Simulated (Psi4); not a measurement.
# Energy and gradient calculation, with input and output: C₂H₃Si (part 2 of 2)

Continued. System: C₂H₃Si, multiplicity 2, SMILES [C]#C[SiH3]. Method: M06-L/def2-TZVP, UKS (Psi4 1.11). The geometry comes from this level: PBE0-D4/def2-TZVP.

Geometry of the input (Å):
```
C  1.0998  -1.9437  1.0675
C  0.5639  -0.9941  0.5389
Si -0.2463  0.4374  -0.2570
H  -1.4510  -0.0357  -0.9792
H  0.7062  1.0591  -1.2072
H  -0.6306  1.4128  0.7908
```

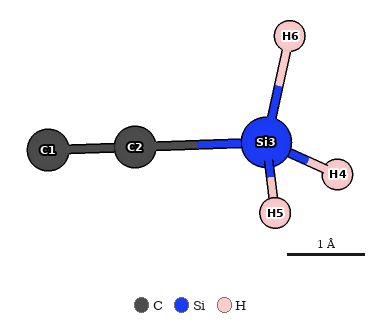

Figure 1. The structure (ball-and-stick view, seen at a tilt; atoms are numbered from 1 in the order of the input).

**Log, continued**
```
 L = 1.  Multiply by 2.5417464519 to convert [e a0] to [Debye]
 Dipole X            :         -9.8658894            9.7483412           -0.1175482
 Dipole Y            :         17.3421175          -17.1341467            0.2079708
 Dipole Z            :         -8.8931624            8.7774000           -0.1157624
 Magnitude           :                                                    0.2654625

 ------------------------------------------------------------------------------------

	total time  =        117 seconds =       1.95 minutes

         ------------------------------------------------------------
                                   SCF GRAD
         ------------------------------------------------------------

  ==> Geometry <==

    Molecular point group: c1
    Full point group: C1

    Geometry (in Bohr), charge = 0, multiplicity = 2:

       Center              X                  Y                   Z               Mass
    ------------   -----------------  -----------------  -----------------  -----------------
         C            2.078320790000    -3.673060670000     2.017282640000    12.000000000000
         C            1.065616560000    -1.878576740000     1.018373410000    12.000000000000
         SI          -0.465439540000     0.826566210000    -0.485659610000    27.976926534650
         H           -2.741992610000    -0.067463220000    -1.850419820000     1.007825032230
         H            1.334524590000     2.001408940000    -2.281277380000     1.007825032230
         H           -1.191661290000     2.669805070000     1.494395420000     1.007825032230

  Nuclear repulsion =   76.367132954154442

  ==> Basis Set <==

  Basis Set: DEF2-TZVP
    Blend: DEF2-TZVP
    Number of shells: 47
    Number of basis functions: 117
    Number of Cartesian functions: 132
    Spherical Harmonics?: true
    Max angular momentum: 3

  ==> DirectJKGrad: Integral-Direct SCF Gradients <==

    Gradient:                    1
    J tasked:                  Yes
    K tasked:                   No
    wK tasked:                  No
    Integrals threads:           1
    Schwarz Cutoff:          1E-12

  ==> DFT Potential <==

   => LibXC <=

    Version 7.1.2

   => Composite Functional: M06-L <=

    M06-L Meta-GGA XC Functional

    Deriv               =              1
    GGA                 =           TRUE
    Meta                =           TRUE

    Exchange Hybrid     =          FALSE
    MP2 Hybrid          =          FALSE

   => Exchange Functionals <=

    1.0000   XC_MGGA_X_M06_L

   => Correlation Functionals <=

    1.0000   XC_MGGA_C_M06_L

   => LibXC Density Thresholds  <==

    XC_MGGA_C_M06_L:  1.00E-12
    XC_MGGA_X_M06_L:  1.00E-15

   => Molecular Quadrature <=

    Radial Scheme          =       TREUTLER
    Pruning Scheme         =           NONE
    Nuclear Scheme         =       TREUTLER

    Blocking Scheme        =         OCTREE
    BS radius alpha        =              1
    Pruning alpha          =              1
    Radial Points          =             99
    Spherical Points       =            590
    Total Points           =         335383
    Total Blocks           =           2432
    Max Points             =            256
    Max Functions          =            115
    Weights Tolerance      =       1.00E-15

  -Total Gradient:
     Atom            X                  Y                   Z
    ------   -----------------  -----------------  -----------------
       1       -0.002332256552     0.004110516571    -0.002282958317
       2        0.003248322542    -0.005732590286     0.003185424361
       3        0.000548157697    -0.000956044185     0.000489494951
       4       -0.003043524607    -0.001318552204    -0.001784099712
       5        0.002495200668     0.001493690937    -0.002387649029
       6       -0.000935176880     0.002411045760     0.002781796034

	total time  =         14 seconds =       0.23 minutes

Properties will be evaluated at   0.000000,   0.000000,   0.000000 [a0]
OEProp: No title given, name of density matrix used for the following properties is 'SCF alpha density'

 Multipole Moments:

 ------------------------------------------------------------------------------------
     Multipole            Electronic (a.u.)      Nuclear  (a.u.)        Total (a.u.)
 ------------------------------------------------------------------------------------

 L = 1.  Multiply by 2.5417464519 to convert [e a0] to [Debye]
 Dipole X            :         -9.8658894            9.7483412           -0.1175482
 Dipole Y            :         17.3421175          -17.1341467            0.2079708
 Dipole Z            :         -8.8931624            8.7774000           -0.1157624
 Magnitude           :                                                    0.2654625

 L = 2.  Multiply by 1.3450342976 to convert [e a0^2] to [Debye ang]
 Quadrupole XX       :        -65.9182733           46.4821473          -19.4361261
 Quadrupole XY       :         63.0541825          -63.5254676           -0.4712851
 Quadrupole XZ       :        -34.8145281           35.0797723            0.2652441
 Quadrupole YY       :       -141.6934190          122.8255635          -18.8678555
 Quadrupole YZ       :         61.5375864          -62.0073715           -0.4697851
 Quadrupole ZZ       :        -64.2406593           44.8026932          -19.4379661
 Traceless XX        :         24.6991772          -24.8879874           -0.1888101
 Traceless YY        :        -51.0759684           51.4554288            0.3794604
 Traceless ZZ        :         26.3767912          -26.5674415           -0.1906502

 ------------------------------------------------------------------------------------

  Mayer Bond Indices:

  Total Bond Index:
  Irrep: 1 Size: 6 x 6

                 1                   2                   3                   4                   5

    1     0.00000000000000     2.58760908394896     0.11231278257200     0.01363850587782     0.01362714059656
    2     2.58760908394896     0.00000000000000     0.85110132736164    -0.00138023790601    -0.00133650532256
    3     0.11231278257200     0.85110132736164     0.00000000000000     0.93648331769947     0.93645062174412
    4     0.01363850587782    -0.00138023790601     0.93648331769947     0.00000000000000     0.00436309109764
    5     0.01362714059656    -0.00133650532256     0.93645062174412     0.00436309109764     0.00000000000000
    6     0.01364083664794    -0.00137701637863     0.93649018673023     0.00435848509086     0.00435935780390

                 6

    1     0.01364083664794
    2    -0.00137701637863
    3     0.93649018673023
    4     0.00435848509086
    5     0.00435935780390
    6     0.00000000000000

  Alpha Contribution:
  Irrep: 1 Size: 6 x 6

                 1                   2                   3                   4                   5

    1     0.00000000000000     1.30833128232015     0.04397667365550     0.00591363247492     0.00589559409290
    2     1.30833128232015     0.00000000000000     0.43015024221700     0.00050729648949     0.00053418262605
    3     0.04397667365550     0.43015024221700     0.00000000000000     0.46929231323978     0.46928076269950
    4     0.00591363247492     0.00050729648949     0.46929231323978     0.00000000000000     0.00193052458431
    5     0.00589559409290     0.00053418262605     0.46928076269950     0.00193052458431     0.00000000000000
    6     0.00591357019972     0.00050931903417     0.46929634987751     0.00192937403896     0.00192865359368

                 6

    1     0.00591357019972
    2     0.00050931903417
    3     0.46929634987751
    4     0.00192937403896
    5     0.00192865359368
    6     0.00000000000000

  Beta Contribution:
  Irrep: 1 Size: 6 x 6

                 1                   2                   3                   4                   5

    1     0.00000000000000     1.27927780162881     0.06833610891650     0.00772487340291     0.00773154650367
    2     1.27927780162881     0.00000000000000     0.42095108514464    -0.00188753439550    -0.00187068794861
    3     0.06833610891650     0.42095108514464     0.00000000000000     0.46719100445969     0.46716985904462
    4     0.00772487340291    -0.00188753439550     0.46719100445969     0.00000000000000     0.00243256651333
    5     0.00773154650367    -0.00187068794861     0.46716985904462     0.00243256651333     0.00000000000000
    6     0.00772726644822    -0.00188633541280     0.46719383685271     0.00242911105190     0.00243070421022

                 6

    1     0.00772726644822
    2    -0.00188633541280
    3     0.46719383685271
    4     0.00242911105190
    5     0.00243070421022
    6     0.00000000000000

  Atomic Valences:

 #  #
 Irrep: 1
      1:    2.740828349643284
      2:    3.434616651703400
      3:    3.772838236107459
      4:    0.957463161859782
      5:    0.957463705919663
      6:    0.957471849894291

  Wiberg Bond Indices using Orthogonal Lowdin Orbitals:

  Total Bond Index:
  Irrep: 1 Size: 6 x 6

                 1                   2                   3                   4                   5

    1     0.00000000000000     3.14122561913855     0.34326700676229     0.01369007354185     0.01368993475229
    2     3.14122561913855     0.00000000000000     1.20758932980539     0.05869618264250     0.05866198050928
    3     0.34326700676229     1.20758932980539     0.00000000000000     0.94147493635395     0.94150684920116
    4     0.01369007354185     0.05869618264250     0.94147493635395     0.00000000000000     0.01377535795278
    5     0.01368993475229     0.05866198050928     0.94150684920116     0.01377535795278     0.00000000000000
    6     0.01369172323441     0.05869067011191     0.94147036519917     0.01377287547435     0.01377424773383

                 6

    1     0.01369172323441
    2     0.05869067011191
    3     0.94147036519917
    4     0.01377287547435
    5     0.01377424773383
    6     0.00000000000000

  Alpha Contribution:
  Irrep: 1 Size: 6 x 6

                 1                   2                   3                   4                   5

    1     0.00000000000000     1.66039106779517     0.15512371453897     0.00587489059264     0.00586670268487
    2     1.66039106779517     0.00000000000000     0.59685099378750     0.03036913382892     0.03035065281681
    3     0.15512371453897     0.59685099378750     0.00000000000000     0.47088797024505     0.47091522478007
    4     0.00587489059264     0.03036913382892     0.47088797024505     0.00000000000000     0.00680970470337
    5     0.00586670268487     0.03035065281681     0.47091522478007     0.00680970470337     0.00000000000000
    6     0.00587531116919     0.03036639364854     0.47088607622293     0.00680870514170     0.00680914319044

                 6

    1     0.00587531116919
    2     0.03036639364854
    3     0.47088607622293
    4     0.00680870514170
    5     0.00680914319044
    6     0.00000000000000

  Beta Contribution:
  Irrep: 1 Size: 6 x 6

                 1                   2                   3                   4                   5

    1     0.00000000000000     1.48083455134338     0.18814329222332     0.00781518294921     0.00782323206742
    2     1.48083455134338     0.00000000000000     0.61073833601789     0.02832704881358     0.02831132769247
    3     0.18814329222332     0.61073833601789     0.00000000000000     0.47058696610889     0.47059162442109
    4     0.00781518294921     0.02832704881358     0.47058696610889     0.00000000000000     0.00696565324940
    5     0.00782323206742     0.02831132769247     0.47059162442109     0.00696565324940     0.00000000000000
    6     0.00781641206522     0.02832427646336     0.47058428897624     0.00696417033265     0.00696510454340

                 6

    1     0.00781641206522
    2     0.02832427646336
    3     0.47058428897624
    4     0.00696417033265
    5     0.00696510454340
    6     0.00000000000000

  Atomic Valences:

 #  #
 Irrep: 1
      1:    3.525564357429391
      2:    4.524863782207619
      3:    4.375308487321950
      4:    1.041409425965429
      5:    1.041408370149338
      6:    1.041399881753668

  Variable Map:
  ----------------------------------------------------------------------------
  "CURRENT ENERGY"              =>    -367.355452079034
  "CURRENT REFERENCE ENERGY"    =>    -367.355452079034
  "DD SOLVATION ENERGY"         =>       0.000000000000
  "DFT FUNCTIONAL TOTAL ENERGY" =>    -367.355452079034
  "DFT TOTAL ENERGY"            =>    -367.355452079034
  "DFT VV10 ENERGY"             =>       0.000000000000
  "DFT XC ENERGY"               =>     -32.816484060445
  "GRID ELECTRONS ALPHA"        =>      14.999999954972
  "GRID ELECTRONS BETA"         =>      13.999999959147
  "GRID ELECTRONS TOTAL"        =>      28.999999914119
  "NUCLEAR REPULSION ENERGY"    =>      76.367132954154
  "ONE-ELECTRON ENERGY"         =>    -656.371385668494
  "PCM POLARIZATION ENERGY"     =>       0.000000000000
  "PE ENERGY"                   =>       0.000000000000
  "SCF ITERATION ENERGY"        =>    -367.355452079034
  "SCF ITERATIONS"              =>      22.000000000000
  "SCF TOTAL ENERGY"            =>    -367.355452079034
  "TWO-ELECTRON ENERGY"         =>     245.465284695750
  "XC GRID RADIAL POINTS"       =>      99.000000000000
  "XC GRID SPHERICAL POINTS"    =>     590.000000000000
  "XC GRID TOTAL POINTS"        =>  335383.000000000000

  Array Variable Map:
  ----------------------------------------------------------------------------
  "CURRENT DIPOLE"              =>      -0.117548150617 ... -0.115762409978 1 by 3
  "CURRENT GRADIENT"            =>      -0.002332256552 ... 0.002781796034 6 by 3
  "DFT TOTAL GRADIENT"          =>      -0.002332256552 ... 0.002781796034 6 by 3
  "DIPOLE"                      =>      -0.117548150617 ... -0.115762409978 1 by 3
  "QUADRUPOLE"                  =>     -19.436126064386 ... -19.437966147906 1 by 6
  "SCF DIPOLE"                  =>      -0.117548150617 ... -0.115762409978 1 by 3
  "SCF TOTAL ENERGIES"          =>    -366.710477824528 ... -367.355452079034 1 by 23
  "SCF TOTAL GRADIENT"          =>      -0.002332256552 ... 0.002781796034 6 by 3

    Psi4 run time: 0:02:10.43
```

**Results in brief**

```csv
quantity,value
outcome,converged
total energy,−367.355452 hartree
basis functions,117
largest force,0.376 eV/Å
⟨S²⟩,0.792
dipole moment,0.67 D
hardware,"1 thread of Intel Xeon (Sapphire Rapids), 16 GiB of memory available, shared host"
wall time,2.2 min
peak memory,0.71 GiB
```

**Notes**

Also noted for this run: occupations held by overlap or a lasting level shift; may not be the lowest state.
